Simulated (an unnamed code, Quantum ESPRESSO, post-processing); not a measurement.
# Ti(0001), 4 layers against a metal electrode, part 4 of 6

Wanted: the capacitance of Ti(0001), 4 layers by the effective screening medium.

Quantum ESPRESSO 7.5; plane-wave DFT, PBE, GBRV ultrasoft pseudopotentials; geometry by the unnamed code with PAW datasets.

So far. Step 5 (Self-consistent run): The electrode's potential over the Fermi level goes from 3.131 to 4.406 eV, the far face's from 4.448 to 4.443 eV. Step 6 (Self-consistent run: charge 0.0113 e): The electrode's potential over the Fermi level goes from 4.406 to 5.712 eV, the far face's from 4.443 to 4.447 eV.

## 7. SCF with pw.x: charge 0.0226 e

Contents of q4.in:

```
&control
  prefix = 'q4'
  outdir = './out'
  pseudo_dir = './pseudo'
  calculation = 'scf'
  tprnfor = .true.
/
&system
  ibrav = 0
  nat = 4
  ntyp = 1
  ecutwfc = 40
  ecutrho = 200
  occupations = 'smearing'
  smearing = 'mv'
  degauss = 0.02
  assume_isolated = 'esm'
  esm_bc = 'bc3'
  tot_charge = 0.0226
/
&electrons
  conv_thr = 1e-08
  mixing_beta = 0.4
  electron_maxstep = 120
  mixing_mode = 'local-TF'
  startingpot = 'file'
/
ATOMIC_SPECIES
  Ti  47.8670  ti_pbe_v1.4.uspp.F.UPF
CELL_PARAMETERS angstrom
  2.95000000002073 0.00000000000000 0.00000000000000
  1.47500000001037 2.55477494118205 0.00000000000000
  0.00000000000000 0.00000000000000 22.02690000000000
ATOMIC_POSITIONS crystal
  Ti  0.666666666667 0.666666666667 -0.134194748211
  Ti  0.000000000000 0.000000000000 -0.027856588911
  Ti  0.666666666667 0.666666666667 0.081230747721
  Ti  -0.000000000000 0.000000000000 0.179593783028
K_POINTS automatic
  12 12 1 0 0 0
```

Run with:

```console
$ cp -r out/q3.save out/q4.save
$ OMP_NUM_THREADS=1 mpirun -n 4 pw.x -nk 4 -in q4.in > q4.out
```

Log:

```text
[banner, memory and clock lines left out]
Program PWSCF v.7.5 starts
[...]
Message from routine setup:
[...]
number of electrons       =        47.98
     number of Kohn-Sham states=           29
     kinetic-energy cutoff     =      40.0000  Ry
     charge density cutoff     =     200.0000  Ry
[...]
number of k points=    19  Marzari-Vanderbilt smearing, width (Ry)=  0.0200
[...]
Dense  grid:    53587 G-vectors     FFT dimensions: (  25,  25, 192)
[...]
The initial density is read from file :
[...]
negative rho (up, down):  4.742E-03 0.000E+00
     Starting wfcs are   40 randomized atomic wfcs
[...]
negative rho (up, down):  4.944E-03 0.000E+00
[...]
estimated scf accuracy    <       5.37792118 Ry
[...]
negative rho (up, down):  4.083E-03 0.000E+00
[...]
estimated scf accuracy    <       1.52995665 Ry
[...]
negative rho (up, down):  3.836E-03 0.000E+00
[...]
estimated scf accuracy    <       0.02136315 Ry
[...]
negative rho (up, down):  3.856E-03 0.000E+00
[...]
estimated scf accuracy    <       0.68601398 Ry
[...]
negative rho (up, down):  3.805E-03 0.000E+00
[...]
estimated scf accuracy    <       0.26017417 Ry
[...]
negative rho (up, down):  3.680E-03 0.000E+00
[...]
estimated scf accuracy    <       0.00397393 Ry
[...]
negative rho (up, down):  3.736E-03 0.000E+00
[...]
estimated scf accuracy    <       0.09776665 Ry
[...]
negative rho (up, down):  3.683E-03 0.000E+00
[...]
estimated scf accuracy    <       0.05592063 Ry
[...]
negative rho (up, down):  3.641E-03 0.000E+00
[...]
estimated scf accuracy    <       0.00700499 Ry
[...]
negative rho (up, down):  3.774E-03 0.000E+00
[...]
estimated scf accuracy    <       0.01085036 Ry
[...]
negative rho (up, down):  3.866E-03 0.000E+00
[...]
estimated scf accuracy    <       0.00150316 Ry
[...]
negative rho (up, down):  3.870E-03 0.000E+00
[...]
estimated scf accuracy    <       0.00225245 Ry
[...]
negative rho (up, down):  3.864E-03 0.000E+00
[...]
estimated scf accuracy    <       0.00164716 Ry
[...]
negative rho (up, down):  4.198E-03 0.000E+00
[...]
estimated scf accuracy    <       0.00096276 Ry
[...]
negative rho (up, down):  4.235E-03 0.000E+00
[...]
estimated scf accuracy    <       0.00147354 Ry
[...]
negative rho (up, down):  4.471E-03 0.000E+00
[...]
estimated scf accuracy    <       0.00084701 Ry
[...]
negative rho (up, down):  4.416E-03 0.000E+00
[...]
estimated scf accuracy    <       0.00063042 Ry
[...]
negative rho (up, down):  4.494E-03 0.000E+00
[...]
estimated scf accuracy    <       0.00014734 Ry
[...]
negative rho (up, down):  4.458E-03 0.000E+00
[...]
estimated scf accuracy    <       0.00010210 Ry
[...]
negative rho (up, down):  4.460E-03 0.000E+00
[...]
estimated scf accuracy    <       0.00008890 Ry
[...]
negative rho (up, down):  4.473E-03 0.000E+00
[...]
estimated scf accuracy    <       0.00008379 Ry
[...]
negative rho (up, down):  4.533E-03 0.000E+00
[...]
estimated scf accuracy    <       0.00008262 Ry
[...]
negative rho (up, down):  4.525E-03 0.000E+00
[...]
estimated scf accuracy    <       0.00018787 Ry
[...]
negative rho (up, down):  4.663E-03 0.000E+00
[...]
estimated scf accuracy    <       0.00022696 Ry
[...]
negative rho (up, down):  4.751E-03 0.000E+00
[...]
estimated scf accuracy    <       0.00002037 Ry
[...]
negative rho (up, down):  4.782E-03 0.000E+00
[...]
estimated scf accuracy    <       0.00000694 Ry
[...]
negative rho (up, down):  4.793E-03 0.000E+00
[...]
estimated scf accuracy    <       0.00000120 Ry
[...]
negative rho (up, down):  4.793E-03 0.000E+00
[...]
estimated scf accuracy    <       0.00000235 Ry
[...]
negative rho (up, down):  4.786E-03 0.000E+00
[...]
estimated scf accuracy    <       0.00000259 Ry
[...]
negative rho (up, down):  4.787E-03 0.000E+00
[...]
estimated scf accuracy    <       0.00000119 Ry
[...]
negative rho (up, down):  4.804E-03 0.000E+00
[...]
estimated scf accuracy    <       0.00000002 Ry
[...]
negative rho (up, down):  4.807E-03 0.000E+00
[...]
estimated scf accuracy    <       0.00000008 Ry
[...]
negative rho (up, down):  4.812E-03 0.000E+00
[...]
estimated scf accuracy    <       0.00000003 Ry
[...]
negative rho (up, down):  4.814E-03 0.000E+00
[...]
estimated scf accuracy    <       0.00000029 Ry
[...]
negative rho (up, down):  4.813E-03 0.000E+00
[...]
estimated scf accuracy    <       0.00000002 Ry
[...]
negative rho (up, down):  4.811E-03 0.000E+00
[...]
estimated scf accuracy    <       0.00000002 Ry
[...]
negative rho (up, down):  4.811E-03 0.000E+00
[...]
estimated scf accuracy    <       0.00000001 Ry
[...]
negative rho (up, down):  4.814E-03 0.000E+00
[...]
the Fermi energy is    -7.0406 ev
!    total energy              =    -476.85404054 Ry
     estimated scf accuracy    <          3.2E-10 Ry
     smearing contrib. (-TS)   =      -0.00392603 Ry
     internal energy E=F+TS    =    -476.85011451 Ry
[...]
one-electron contribution =  -36583.05547038 Ry
     hartree contribution      =   18271.37740414 Ry
     xc contribution           =     -71.97554963 Ry
     ewald contribution        =   17906.80350136 Ry
     convergence has been achieved in  38 iterations
     negative rho (up, down):  4.814E-03 0.000E+00
[...]
Total force =     0.036484     Total SCF correction =     0.000066
[...]
```

Hardware: 4 MPI ranks of Arm Neoverse V2, shared host.

Read from the output:

```
Fermi energy                                                   : -7.041 eV
vacuum line at the lower end of the cell, over the Fermi level : 4.446 eV
slope of the potential above                                   : 0.5450 eV/Å
vacuum line at the upper end of the cell, over the Fermi level : 7.042 eV
```

The electrode's potential over the Fermi level goes from 5.712 to 7.042 eV, the far face's from 4.447 to 4.446 eV.

## 8. Self-consistent run: charge 0.0452 e

q5.in, as its differences from the input of step 7:

```diff
@@ -1,3 +1,3 @@
 &control
-  prefix = 'q4'
+  prefix = 'q5'
   outdir = './out'
@@ -18,3 +18,3 @@
   esm_bc = 'bc3'
-  tot_charge = 0.0226
+  tot_charge = 0.0452
 /
```

Run with:

```console
$ cp -r out/q4.save out/q5.save
$ OMP_NUM_THREADS=1 mpirun -n 4 pw.x -nk 4 -in q5.in > q5.out
```

Log:

```text
[banner, memory and clock lines left out]
Program PWSCF v.7.5 starts
[...]
Message from routine setup:
[...]
number of electrons       =        47.95
     number of Kohn-Sham states=           29
     kinetic-energy cutoff     =      40.0000  Ry
     charge density cutoff     =     200.0000  Ry
[...]
number of k points=    19  Marzari-Vanderbilt smearing, width (Ry)=  0.0200
[...]
Dense  grid:    53587 G-vectors     FFT dimensions: (  25,  25, 192)
[...]
The initial density is read from file :
[...]
negative rho (up, down):  4.812E-03 0.000E+00
     Starting wfcs are   40 randomized atomic wfcs
[...]
negative rho (up, down):  5.528E-03 0.000E+00
[...]
estimated scf accuracy    <      15.36992710 Ry
[...]
negative rho (up, down):  4.477E-03 0.000E+00
[...]
estimated scf accuracy    <       1.96897990 Ry
[...]
negative rho (up, down):  4.968E-03 0.000E+00
[...]
estimated scf accuracy    <       0.59744474 Ry
[...]
negative rho (up, down):  4.407E-03 0.000E+00
[...]
estimated scf accuracy    <       0.12052178 Ry
[...]
negative rho (up, down):  4.471E-03 0.000E+00
[...]
estimated scf accuracy    <      10.87287543 Ry
[...]
negative rho (up, down):  4.381E-03 0.000E+00
[...]
estimated scf accuracy    <       0.35797584 Ry
[...]
negative rho (up, down):  3.540E-03 0.000E+00
[...]
estimated scf accuracy    <       2.96410971 Ry
[...]
negative rho (up, down):  3.321E-03 0.000E+00
[...]
estimated scf accuracy    <       4.24080090 Ry
[...]
negative rho (up, down):  3.298E-03 0.000E+00
[...]
estimated scf accuracy    <       1.55587092 Ry
[...]
negative rho (up, down):  3.273E-03 0.000E+00
[...]
estimated scf accuracy    <       1.16370408 Ry
[...]
negative rho (up, down):  3.538E-03 0.000E+00
[...]
estimated scf accuracy    <       2.25784643 Ry
[...]
negative rho (up, down):  3.287E-03 0.000E+00
[...]
estimated scf accuracy    <       1.08872065 Ry
[...]
negative rho (up, down):  2.927E-03 0.000E+00
[...]
estimated scf accuracy    <       0.94316255 Ry
[...]
negative rho (up, down):  2.884E-03 0.000E+00
[...]
estimated scf accuracy    <       0.96851485 Ry
[...]
negative rho (up, down):  2.886E-03 0.000E+00
[...]
estimated scf accuracy    <       0.69369680 Ry
[...]
negative rho (up, down):  2.882E-03 0.000E+00
[...]
estimated scf accuracy    <       0.50800547 Ry
[...]
negative rho (up, down):  3.581E-03 0.000E+00
[...]
estimated scf accuracy    <       0.23681101 Ry
[...]
negative rho (up, down):  3.979E-03 0.000E+00
[...]
estimated scf accuracy    <       0.35867649 Ry
[...]
negative rho (up, down):  3.741E-03 0.000E+00
[...]
estimated scf accuracy    <       0.00400184 Ry
[...]
negative rho (up, down):  3.728E-03 0.000E+00
[...]
estimated scf accuracy    <       0.01693677 Ry
[...]
negative rho (up, down):  3.636E-03 0.000E+00
[...]
estimated scf accuracy    <       0.01589737 Ry
[...]
negative rho (up, down):  3.861E-03 0.000E+00
[...]
estimated scf accuracy    <       0.00910693 Ry
[...]
negative rho (up, down):  3.932E-03 0.000E+00
[...]
estimated scf accuracy    <       0.00310692 Ry
[...]
negative rho (up, down):  4.180E-03 0.000E+00
[...]
estimated scf accuracy    <       0.00158510 Ry
[...]
negative rho (up, down):  4.221E-03 0.000E+00
[...]
estimated scf accuracy    <       0.00158712 Ry
[...]
negative rho (up, down):  4.211E-03 0.000E+00
[...]
estimated scf accuracy    <       0.00140154 Ry
[...]
negative rho (up, down):  4.206E-03 0.000E+00
[...]
estimated scf accuracy    <       0.00063479 Ry
[...]
negative rho (up, down):  4.137E-03 0.000E+00
[...]
estimated scf accuracy    <       0.00066669 Ry
[...]
negative rho (up, down):  4.096E-03 0.000E+00
[...]
estimated scf accuracy    <       0.00025224 Ry
[...]
negative rho (up, down):  4.144E-03 0.000E+00
[...]
estimated scf accuracy    <       0.00010516 Ry
[...]
negative rho (up, down):  4.361E-03 0.000E+00
[...]
estimated scf accuracy    <       0.00002345 Ry
[...]
negative rho (up, down):  4.468E-03 0.000E+00
[...]
estimated scf accuracy    <       0.00030384 Ry
[...]
negative rho (up, down):  4.604E-03 0.000E+00
[...]
estimated scf accuracy    <       0.00008844 Ry
[...]
negative rho (up, down):  4.831E-03 0.000E+00
[...]
estimated scf accuracy    <       0.00011724 Ry
[...]
negative rho (up, down):  4.818E-03 0.000E+00
[...]
estimated scf accuracy    <       0.00002028 Ry
[...]
negative rho (up, down):  4.842E-03 0.000E+00
[...]
estimated scf accuracy    <       0.00001110 Ry
[...]
negative rho (up, down):  4.895E-03 0.000E+00
[...]
estimated scf accuracy    <       0.00000180 Ry
[...]
negative rho (up, down):  4.914E-03 0.000E+00
[...]
estimated scf accuracy    <       0.00001484 Ry
[...]
negative rho (up, down):  4.913E-03 0.000E+00
[...]
estimated scf accuracy    <       0.00000066 Ry
[...]
negative rho (up, down):  4.926E-03 0.000E+00
[...]
estimated scf accuracy    <       0.00000057 Ry
[...]
negative rho (up, down):  4.925E-03 0.000E+00
[...]
estimated scf accuracy    <       0.00000045 Ry
[...]
negative rho (up, down):  4.924E-03 0.000E+00
[...]
estimated scf accuracy    <       0.00000007 Ry
[...]
negative rho (up, down):  4.924E-03 0.000E+00
[...]
estimated scf accuracy    <       0.00000010 Ry
[...]
negative rho (up, down):  4.923E-03 0.000E+00
[...]
estimated scf accuracy    <       0.00000004 Ry
[...]
negative rho (up, down):  4.929E-03 0.000E+00
[...]
the Fermi energy is    -9.7616 ev
!    total energy              =    -476.84008618 Ry
     estimated scf accuracy    <          8.7E-09 Ry
     smearing contrib. (-TS)   =      -0.00400038 Ry
     internal energy E=F+TS    =    -476.83608580 Ry
[...]
one-electron contribution =  -36573.45360582 Ry
     hartree contribution      =   18261.78347397 Ry
     xc contribution           =     -71.96945531 Ry
     ewald contribution        =   17906.80350136 Ry
     convergence has been achieved in  45 iterations
     negative rho (up, down):  4.929E-03 0.000E+00
[...]
Total force =     0.036478     Total SCF correction =     0.000388
[...]
```

This step gave:

```
Fermi energy                                                   : -9.762 eV
slope of the potential above                                   : 1.090 eV/Å
vacuum line at the upper end of the cell, over the Fermi level : 9.764 eV
```

The electrode's potential over the Fermi level goes from 7.042 to 9.764 eV, the far face's from 4.446 to 4.446 eV.

Gauss's law asks for a slope of 180.95 q/A = 1.085 eV/Å in the gap; the run gives 1.090.

Each curve counts from the Fermi level of its own run.

The potential energy (potential at -0.0226 e) oscillates, so the rows of the table below give means over windows of 2.41 Å about each position, cut where the curve ends. Its maxima inside the range that stand out by 2 % of the span (Å: eV): -1.8: -0.235, 0.6: -0.0707, 2.9: -1.35, 6.5: 4.01. Its minima: -3.0: -19.6, -0.6: -19.3, 1.8: -19.2, 4.0: -19.4.

The runs together. Potential energy against z; means over each step:

```csv
z (Å),potential at -0.0226 e (eV),potential at -0.0113 e (eV),potential at 0 e (eV),potential at 0.0113 e (eV),potential at 0.0226 e (eV),potential at 0.0452 e (eV)
-9.80,4.45,4.45,4.44,4.45,4.45,4.45
-7.39,4.44,4.44,4.43,4.44,4.44,4.44
-4.98,2.94,2.94,2.93,2.94,2.94,2.94
-2.57,-8.65,-8.65,-8.65,-8.65,-8.65,-8.64
-0.16,-8.41,-8.41,-8.41,-8.41,-8.41,-8.40
2.25,-9.20,-9.20,-9.20,-9.20,-9.20,-9.20
4.66,-6.85,-6.86,-6.88,-6.89,-6.90,-6.92
7.07,3.79,4.01,4.25,4.51,4.79,5.39
9.48,2.73,3.55,4.41,5.29,6.21,8.09
```

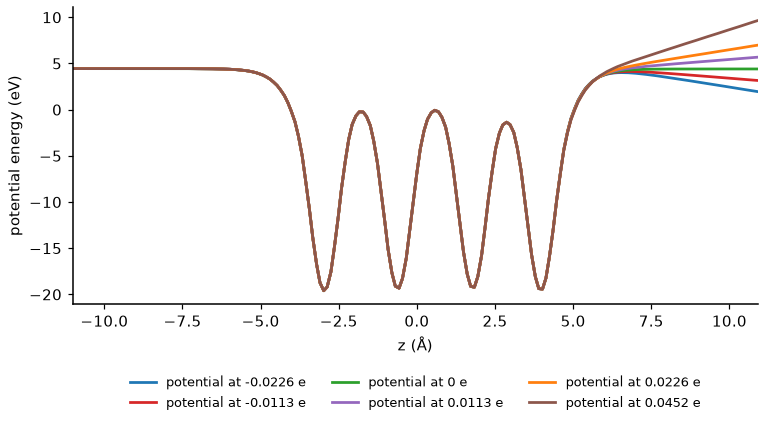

Potential energy against z.

## 9. Potential against charge, and the capacitance

Read from the output:

| Item | Value |
| --- | --- |
| mean capacitance (straight-line fit) | 1.829 μF/cm² |
| effective gap ε₀/C | 4.841 Å |

Table of electrode's potential less the Fermi level by charge of the slab:

```csv
charge of the slab (1e13 e/cm²),electrode's potential less the Fermi level (eV)
-3.00,1.89
-1.50,3.13
0.00,4.41
1.50,5.71
3.00,7.04
6.00,9.76
```

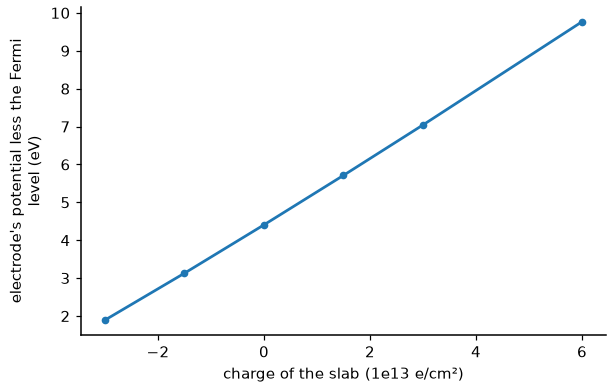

Electrode's potential less the Fermi level, plotted against charge of the slab.

The differential capacitance by charge of the slab:

```csv
charge of the slab (1e13 e/cm²),differential capacitance (μF/cm²)
-2.25,1.94
-0.75,1.88
0.75,1.84
2.25,1.81
4.50,1.76
```

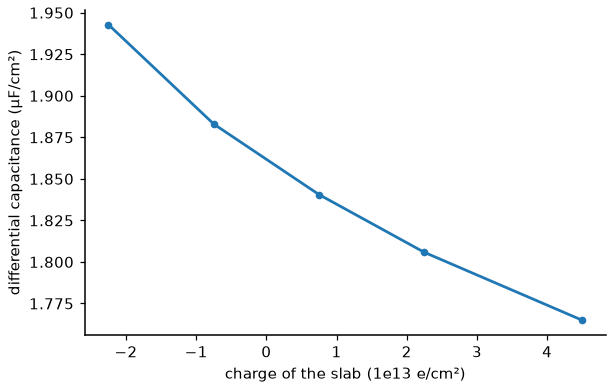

Differential capacitance against charge of the slab.

[end of part 4 of 6]

[Logs are printed without paths, hosts, clocks, repeated set-up lines and the standing remarks that a program may print on its own settings, such as how far it seeks lower states.]

[Hosts, paths, dates, database ids (printed as entryN), source tags and the programs' standing remarks are cut or masked in the printed files.]

[Maps of the electrostatic potential energy from the unnamed code leave out the sawtooth potential of an applied field or a dipole correction, so their vacuum need not be flat; planar profiles and work functions include it.]
